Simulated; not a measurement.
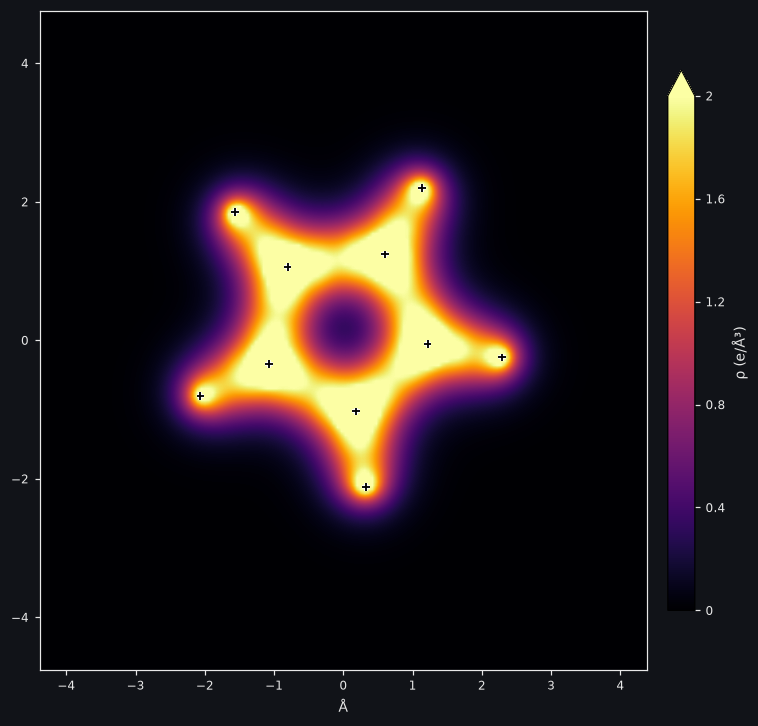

The electron density on a plane through atoms (crosses mark nuclei in the plane).

Theory: RKS PBE0-D4/def2-TZVP.

Candidates:
A. H4NO3V
B. Ge2H6O
C. C10H12HfO2

Which system is this?

Answer. Candidate C: C10H12HfO2 on the plane of atoms C16, C12 and H17, which holds C and H. C–C (1.42 Å): ρ at the midpoint is about 2 e/Å³.

Time and hardware: 3 timed runs behind this (PBE0-D4/def2-TZVP single point) took 1.7 to 8.5 s of wall time each, on 4 threads of AMD EPYC 9R45 or Arm Neoverse V2. Shared hosts; development build.
